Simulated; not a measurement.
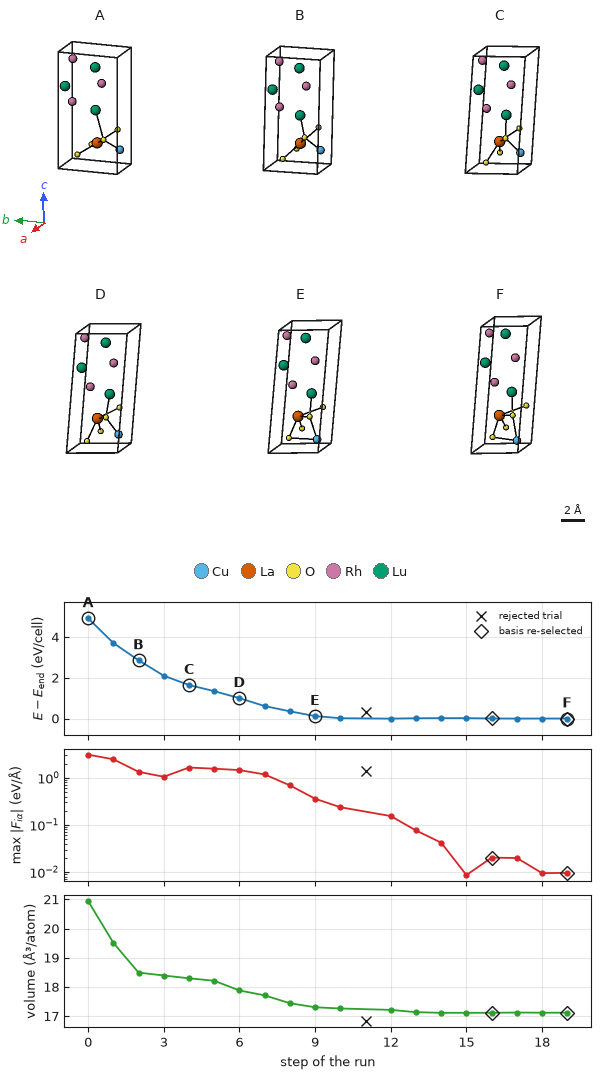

Frames of a relaxation of an interface cell of composition LaLu3CuRh3O2, marked on the history of the run. A ball-and-stick model of the cell of the calculation, seen slightly off an axis.

The start is a stack structure.

Computed with DFT, PAW plane waves, PBE+U.

Input file:
```yaml
crystal:
  lattice:
    - [3.628134, 0.006736, 0.000897]
    - [-0.010182, -5.478545, 0.004066]
    - [0.002611, -0.007831, 10.536079]
  atoms:
    - { symbol: Cu, position: [0.692699, 0.026817, 0.182546] }
    - { symbol: La, position: [0.194334, 0.530313, 0.172882] }
    - { symbol: O, position: [0.692685, 0.303486, 0.253064] }
    - { symbol: O, position: [0.696829, 0.745062, 0.106337] }
    - { symbol: Rh, position: [0.174535, 0.956953, 0.503975] }
    - { symbol: Rh, position: [0.200374, 0.453588, 0.686785] }
    - { symbol: Rh, position: [0.180704, 0.945399, 0.872513] }
    - { symbol: Lu, position: [0.685287, 0.440818, 0.50102] }
    - { symbol: Lu, position: [0.707476, 0.952728, 0.684363] }
    - { symbol: Lu, position: [0.704641, 0.441608, 0.869347] }
kpoints:
  mp_grid: { grid: [5, 4, 2], shift: [0.5, 0.0, 0.0] }
magnetization:
  spin_polarized: true
scf:
  occupations: { method: fermi_dirac }
  lower_state_search: "off"
hamiltonian:
  pseudopotentials: { kind: paw }
  xc: pbe
  hubbard:
    projectors: all-electron-ortho-atomic
    sites:
      - { species: Cu, l: d, u: 4.04, j: 0.46 }
      - { species: Rh, l: d, u: 3.34, j: 0.59 }
basis:
  ecutwfc: 420
  fft_grid_basis: typed
relax:
  max_steps: 40
  cell: { p_target: 5.0 }
output:
  forces: true
  stress: true
  eigenvalues: true
  populations: true
  elf: true
  write_potential: true
  volumetric_format: npy
  dos:
    e_range: [-12, 8]
    de: 0.05
    projected: { site_lists: { Cu: [Cu], La: [La], Lu: [Lu], O: [O], Rh: [Rh] } }
  write_density: true
  bader: false
checkpoint:
  read: saved_state
```

Run as
```bash
dft run input.yaml --threads 2 --pin off --max-ram 4096MiB --backend cpu --events-out ev --progress --plain --runs-dir out
```

### Describe the path.

The atom that moves furthest relative to the cell is Cu1 (1.40 Å along [0 1 −1]). By element the largest moves are Cu 1.40 Å, La 0.88 Å, Lu 0.67 Å, Rh 0.52 Å, O 0.41 Å. The volume changes by −18.3 %, with a 3.628 → 3.455 Å (−4.8 %), b 5.479 → 4.355 Å (−20.5 %), c 10.536 → 11.587 Å (+10.0 %), α 89.9° → 100.9°, γ 90.2° → 90.0°. Near-neighbour distances that change, for instance: Cu1–Lu10 4.605 → 2.796 Å, Cu1–O4 4.015 → 2.268 Å, La2–O3 4.694 → 3.012 Å, La2–Rh5 4.203 → 2.985 Å. New bonds form: Cu1–O4 (4.01 → 2.27 Å), La2–O3 (4.68 → 3.01 Å), La2–O3 (4.69 → 3.01 Å). Among the angles between lasting bonds that change: O3–Cu1–O4 178.5° → 84.5°, Cu1–O4–Lu10 151.2° → 82.1°, O3–La2–O4 176.6° → 130.7°. Over 16 accepted moves (19 points after the start) the energy falls by 4.921 eV per cell of the calculation. With the target pressure of 5 GPa, the enthalpy E + pV changes by −6.114 eV per cell of the calculation. The largest force component goes from 3.1 to 0.0096 eV/Å. The pressure goes from 1.71 to 5.03 GPa. The line search rejected the trial step at point 11 of the run. The SCF was repeated twice at an unchanged geometry on a basis and grid sized afresh for the cell, which shifted the energy by 15.7 meV per cell of the calculation at most. From step 0 to 2: O3 moves most (0.33 Å), volume −11.7 %, energy −2.063 eV per cell of the calculation. From step 2 to 4: La2 moves most (0.34 Å), volume −1.1 %, energy −1.216 eV per cell of the calculation. From step 4 to 6: Cu1 moves most (0.37 Å), volume −2.3 %, energy −0.643 eV per cell of the calculation. From step 6 to 9: Cu1 moves most (0.56 Å), volume −3.2 %, energy −0.880 eV per cell of the calculation. From step 9 to 19: O3 moves most (0.23 Å), volume −1.1 %, energy −0.120 eV per cell of the calculation.

The run behind this (10 atoms in its input) needed 20 min on 2 threads of Arm Neoverse V2, with a peak memory of 1.4 GiB. The host was shared with other jobs. The program was a development build.
